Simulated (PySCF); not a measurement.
# Ge$_{3}$BH$_{9}$ (charge −1): geometry relaxation

- system: Ge$_{3}$BH$_{9}$, charge −1, multiplicity 2
- method: PBE0-D3(BJ)/def2-SVP geometry optimisation, gas phase (PySCF 2.14.0)

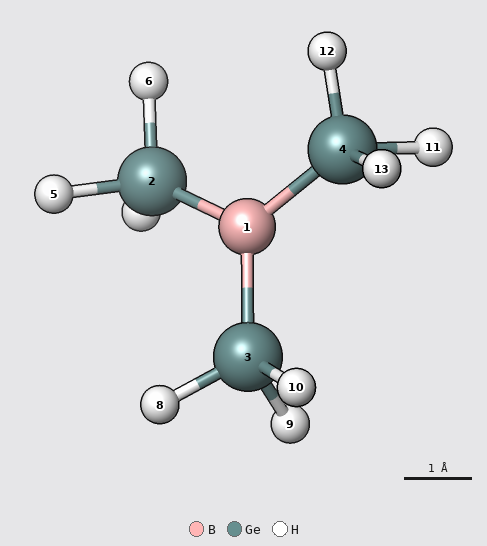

Figure 1. The input geometry (ball-and-stick view, seen at a tilt; atoms are numbered from 1 in the order of the input). Sticks mark near contacts.

**The input**
```
{"job": {"xc": "PBE0", "basis": "def2-SVP", "d3": "d3bj", "grid": 2, "kind": "geom", "shake": 0.01}, "charge": -1, "multiplicity": 2}
B      0.046097     0.025945     0.043020
Ge     0.707242     0.925267    -1.590403
Ge    -1.904349     0.223092     0.494924
Ge     1.219183    -1.139155     1.093260
H      0.554632     2.454247    -1.769037
H      2.206214     0.830742    -1.913705
H      0.178407     0.569556    -2.995610
H     -2.595332     1.561365     0.223790
H     -2.972607    -0.681187    -0.112840
H     -2.322674     0.014990     1.974093
H      1.196910    -2.686180     0.895612
H      2.714195    -0.933983     1.046736
H      0.982291    -1.182071     2.617564
```

The first line tells a small driver script what to run in PySCF; the rest is the geometry in Å.

Launch command:
```bash
OMP_NUM_THREADS=1 python <driver script> task.json out
```

**Output**
```
step   0  E = -6259.64725709  max force = 0.017866
step   1  E = -6259.65711403  max force = 0.008767
step   2  E = -6259.65789900  max force = 0.001399
step   3  E = -6259.65791928  max force = 0.000294
step   4  E = -6259.65792625  max force = 0.000212
optimisation converged
```

**Trajectory as extended XYZ (Å, eV, eV/Å), 5 frames, from step=0 to step=4**
```
13
Properties=species:S:1:pos:R:3:forces:R:3 step=0 energy=-170333.67786
B     0.0461    0.0260    0.0430   -0.6736   0.2821  -0.1983
Ge    0.7072    0.9253   -1.5904    0.3681   0.4815  -0.6925
Ge   -1.9043    0.2231    0.4949   -0.0762  -0.0056   0.5581
Ge    1.2192   -1.1392    1.0933   -0.0135  -0.9187   0.7006
H     0.5546    2.4543   -1.7690   -0.2038   0.4327   0.2937
H     2.2062    0.8307   -1.9137    0.5556  -0.2026   0.1304
H     0.1784    0.5696   -2.9956   -0.3923  -0.3966  -0.3063
H    -2.5953    1.5614    0.2238   -0.0195   0.6449  -0.2117
H    -2.9726   -0.6812   -0.1128   -0.2859  -0.6047  -0.5377
H    -2.3227    0.0150    1.9741    0.1845  -0.0341   0.3527
H     1.1969   -2.6862    0.8956   -0.1576  -0.2353  -0.3130
H     2.7142   -0.9340    1.0467    0.8930   0.3422  -0.1954
H     0.9823   -1.1821    2.6176   -0.1789   0.2141   0.4194
13
Properties=species:S:1:pos:R:3:forces:R:3 step=1 energy=-170333.94608
B     0.0427    0.0427    0.0460    0.1107  -0.0182   0.0506
Ge    0.7517    0.9544   -1.6220    0.0480   0.1587  -0.3244
Ge   -1.9099    0.2481    0.5393   -0.4508   0.0282  -0.0464
Ge    1.2420   -1.1721    1.1437    0.2591  -0.1690   0.1412
H     0.5148    2.5179   -1.6993    0.0432  -0.2241   0.0280
H     2.3013    0.8126   -1.8865   -0.2360   0.0088   0.0697
H     0.1239    0.4923   -3.0058    0.1128   0.0554   0.2292
H    -2.5478    1.6590    0.2037    0.1138  -0.2426   0.0774
H    -2.9316   -0.7368   -0.1829    0.1930   0.1862   0.1418
H    -2.2711    0.0275    2.0584    0.0721   0.0402  -0.1900
H     1.1855   -2.7245    0.8275   -0.0040   0.1955   0.0323
H     2.7932   -0.8780    1.0194   -0.2871  -0.0403   0.0266
H     0.9885   -1.1654    2.7042    0.0252   0.0213  -0.2361
13
Properties=species:S:1:pos:R:3:forces:R:3 step=2 energy=-170333.96744
B     0.0435    0.0415    0.0442    0.0164   0.0031   0.0300
Ge    0.7492    0.9545   -1.6235   -0.0106   0.0231  -0.0581
Ge   -1.9144    0.2474    0.5356   -0.0719  -0.0130  -0.0391
Ge    1.2435   -1.1726    1.1385    0.0509  -0.0243   0.0017
H     0.5180    2.5029   -1.6986   -0.0031  -0.0001   0.0095
H     2.2851    0.8117   -1.8699    0.0121  -0.0069   0.0158
H     0.1399    0.4897   -2.9943    0.0038  -0.0079   0.0099
H    -2.5442    1.6444    0.2136    0.0128  -0.0037   0.0053
H    -2.9277   -0.7254   -0.1714    0.0229   0.0149   0.0101
H    -2.2599    0.0310    2.0442    0.0131   0.0017   0.0223
H     1.1868   -2.7114    0.8255   -0.0077  -0.0031  -0.0083
H     2.7761   -0.8765    1.0195   -0.0271   0.0046  -0.0024
H     0.9872   -1.1596    2.6821   -0.0116   0.0118   0.0035
13
Properties=species:S:1:pos:R:3:forces:R:3 step=3 energy=-170333.96800
B     0.0423    0.0424    0.0428    0.0006   0.0090   0.0126
Ge    0.7502    0.9551   -1.6259   -0.0034   0.0049  -0.0145
Ge   -1.9171    0.2464    0.5361   -0.0119  -0.0050  -0.0052
Ge    1.2428   -1.1728    1.1362    0.0091  -0.0151  -0.0010
H     0.5173    2.5030   -1.7016   -0.0041   0.0013   0.0016
H     2.2882    0.8124   -1.8614    0.0058  -0.0016   0.0075
H     0.1482    0.4849   -2.9971    0.0012  -0.0047  -0.0019
H    -2.5453    1.6440    0.2181    0.0017   0.0060  -0.0004
H    -2.9298   -0.7258   -0.1675    0.0007  -0.0015  -0.0010
H    -2.2541    0.0306    2.0477    0.0070   0.0007   0.0047
H     1.1846   -2.7113    0.8215   -0.0026  -0.0012  -0.0024
H     2.7729   -0.8741    1.0175    0.0018   0.0037  -0.0025
H     0.9830   -1.1568    2.6793   -0.0059   0.0035   0.0026
13
Properties=species:S:1:pos:R:3:forces:R:3 step=4 energy=-170333.96818
B     0.0411    0.0439    0.0421   -0.0019   0.0083   0.0010
Ge    0.7510    0.9554   -1.6274    0.0009  -0.0047   0.0063
Ge   -1.9186    0.2464    0.5368    0.0109   0.0029   0.0065
Ge    1.2417   -1.1733    1.1341   -0.0076  -0.0050  -0.0037
H     0.5132    2.5024   -1.7065   -0.0039  -0.0005  -0.0030
H     2.2913    0.8161   -1.8520   -0.0001   0.0026   0.0010
H     0.1577    0.4782   -3.0000    0.0025  -0.0013  -0.0032
H    -2.5461    1.6451    0.2217   -0.0019   0.0015  -0.0019
H    -2.9320   -0.7262   -0.1640   -0.0046  -0.0025  -0.0018
H    -2.2483    0.0310    2.0505   -0.0002  -0.0004  -0.0018
H     1.1818   -2.7114    0.8177    0.0012   0.0003   0.0008
H     2.7713   -0.8734    1.0156    0.0049   0.0001  -0.0003
H     0.9790   -1.1563    2.6770   -0.0002  -0.0014   0.0000
```

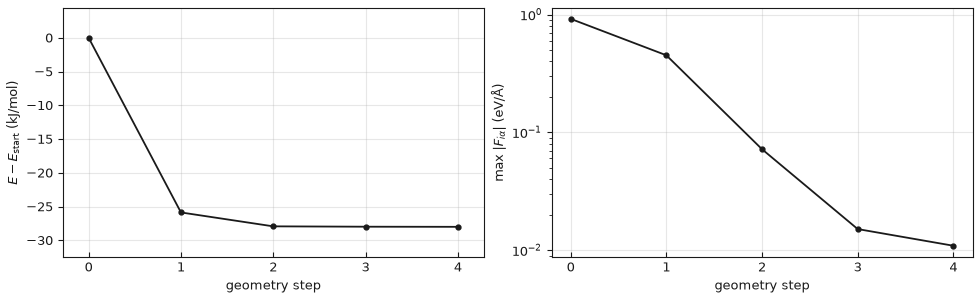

Figure 2. Progress of the relaxation, step by step (steps are counted from 0).

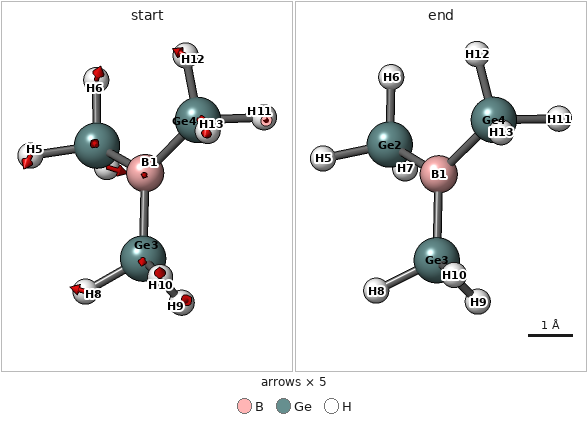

Figure 3. Before (left) and after (right) the relaxation, at one scale (ball-and-stick view, seen at a tilt). The red arrows give the displacements, magnified 5 times. After 4 geometry steps the energy has fallen by 28.0 kJ/mol. The largest force component goes from 0.92 to 0.011 eV/Å. The atom that moves furthest after the best rigid fit is H7 (0.11 Å). Largest moves by element: H 0.11 Å, Ge 0.06 Å, B 0.03 Å. Distances before and after: B1–Ge4 1.959 → 2.029 Å, Ge4–H12 1.510 → 1.563 Å, B1–Ge2 1.978 → 2.030 Å, Ge3–H8 1.530 → 1.565 Å. Among the angles that change: H5–Ge2–H7 95.1° → 101.5°, H11–Ge4–H13 95.5° → 101.7°, H9–Ge3–H10 96.4° → 102.2°. (Atoms are counted from 1 in the order of the input.)

**Results in brief**

- outcome: converged
- total energy: −6259.657926 hartree
- ⟨S²⟩: 0.755
- point group: C1
- hardware: 1 CPU thread, shared host
- wall time: 80 s
- peak memory: 0.88 GiB

Hardware: one thread of AMD EPYC 9R45. The machine was shared with other jobs.
